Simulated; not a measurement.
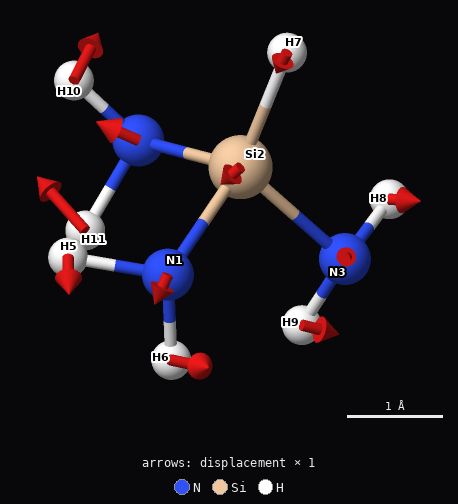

A relaxation of SiN3H7. The starting structure is drawn; red arrows show the displacements, at their true length. The two geometries are superimposed by the best rigid fit.

The picture is a ball-and-stick view, seen at a tilt.

The run was meant to prepare an end point of a later path (inversion) calculation, from a guessed geometry; whether the relaxed structure still is that end point isn't judged here.

All numbers below come from RHF/def2-SVP. Settings: no spin polarisation; force threshold 0.015 eV/Å; at most 40 steps.

Q: What did the optimiser do to the structure, and how much energy did it gain?

A: The atom that moves furthest after the best rigid fit is an H atom (1.03 Å). By element the largest moves are H 1.03 Å, N 0.52 Å, Si 0.33 Å. Among the contacts that change: N–Si 1.598 → 1.717 Å, H–N 1.100 → 1.002 Å, N–Si 1.652 → 1.724 Å, H–N 1.066 → 1.000 Å. Bond angles that change, for instance: Si–N–H 101.0° → 121.9°, N–Si–N 101.2° → 121.1°, Si–N–H 105.1° → 121.4°. After 11 geometry steps the energy has fallen by 65.1 kcal/mol. The largest force component goes from 8 to 0.014 eV/Å. Cost: 51 s on 1 thread of Intel(R) Xeon(R) Processor @ 2.50GHz (Skylake/Cascade Lake) (shared host), peak memory 0.18 GiB.
